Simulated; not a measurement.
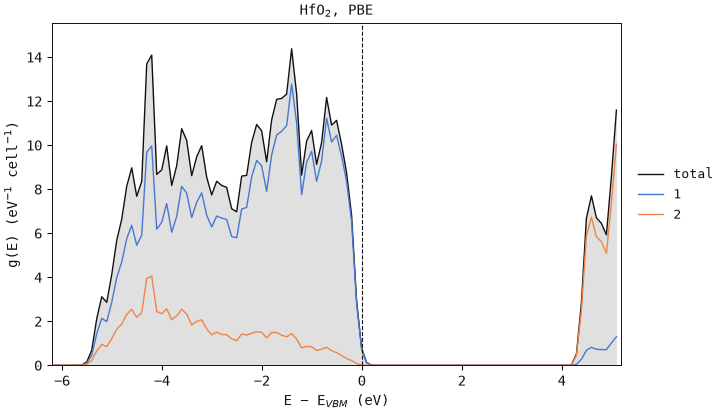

Density of states. Energies are counted from the top of the valence band. The partial curves are projected on Löwdin-orthogonalised atomic shells.

The material is HfO₂, space group Pca2_1 (No. 29), 12 atoms in the cell.

Method: DFT PBE, scalar-relativistic, plane waves, PAW, no spin polarisation, 4×4×4 k mesh, 420 eV cutoff, Gaussian smearing of 0.02 eV.

> Assign each number in the legend. The candidates: Hf, O.

1 is O; 2 is Hf.

> Is there a gap at the Fermi level, and how wide?

There is a gap; over the k points computed it is 4.39 eV.

Spin-orbit coupling is left out, which matters for Hf.

Time and hardware: the PBE single point behind this took 51 s (wall time) on 2 threads of Intel Xeon at 2.5 GHz (Skylake/Cascade Lake). Shared host; development build.
